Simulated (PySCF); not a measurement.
C$_{6}$H$_{10}$N$_{2}$Si (SMILES C#C[C@](C)(CC#N)N[SiH3])

```xyz
19

C    -1.3673   -1.8339   -1.5015
C    -0.9010   -1.0506   -0.7266
C    -0.3848   -0.0690    0.2182
C    -1.1391   -0.2157    1.5476
C    -0.6646    1.3421   -0.3944
C    -0.1873    2.3788    0.4764
N     0.2092    3.1770    1.1936
N     1.0275   -0.2739    0.4327
Si    2.1731   -0.7347   -0.7666
H    -1.7623   -2.5324   -2.1777
H    -0.8216    0.5581    2.2448
H    -0.9250   -1.1908    1.9794
H    -2.2124   -0.1305    1.3916
H    -0.1474    1.4177   -1.3545
H    -1.7377    1.4713   -0.5563
H     1.3571    0.2905    1.2020
H     1.8249   -2.0779   -1.2252
H     2.2036    0.1615   -1.9356
H     3.4453   -0.6785   -0.0552
```

Geometry: GFN2-xTB.

All numbers below come from PBE0/pcSseg-1, SCF density, gas phase, non-relativistic in PySCF 2.14.0.

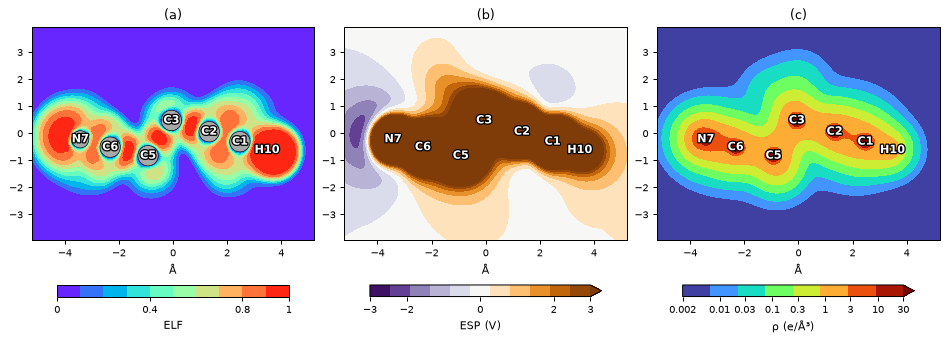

Figure 1. (a) electron localisation function; (b) electrostatic potential; (c) electron density on the plane of atoms C3, C5 and C6. Grey discs cover the atomic cores in the ELF map.

What do the fields say about this system?

Answer. The section cuts through C, N and H sites. C–N (1.14 Å): ρ at the midpoint is about 3.6 e/Å³; the ELF peaks at about 0.85 between the atoms: a short, multiple covalent bond. C–C (1.20 Å): ρ is about 2.8 e/Å³ halfway; the ELF peaks at about 0.85 between the atoms: a short, multiple covalent bond. C–H (1.05 Å): ρ is about 2.1 e/Å³ halfway; the ELF climbs to about 1 towards the hydrogen, as it does in any bond to H: an ordinary covalent bond to hydrogen. The ELF also peaks beside N7, away from the bonds: lone-pair regions. In this plane, outside the dense part of the molecule, the potential is most negative (−2.2 V) near N7.

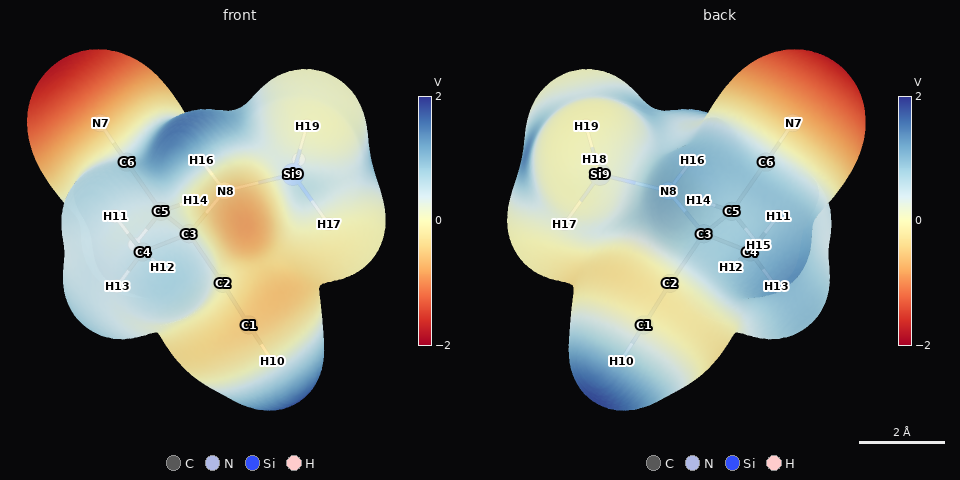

Figure 2. The electrostatic potential painted on the density surface at 0.002 e/bohr³, seen from the front and from behind; red is negative and blue positive.

Describe the electrostatic potential map.

Answer. The most negative region (about −1.8 V) lies over N7, the most positive (about +1.8 V) over H10. N7 is a likely acceptor of a hydrogen bond.

How polar is the molecule by this calculation?

Answer. Its dipole moment is 3.23 D.

Timing: the PBE0/pcSseg-1 NMR shielding run behind this (19 atoms in its input) took 2.4 min of wall time on one thread of Intel Xeon at 2.5 GHz, with a peak memory of 1 GiB. The host was shared with other jobs.
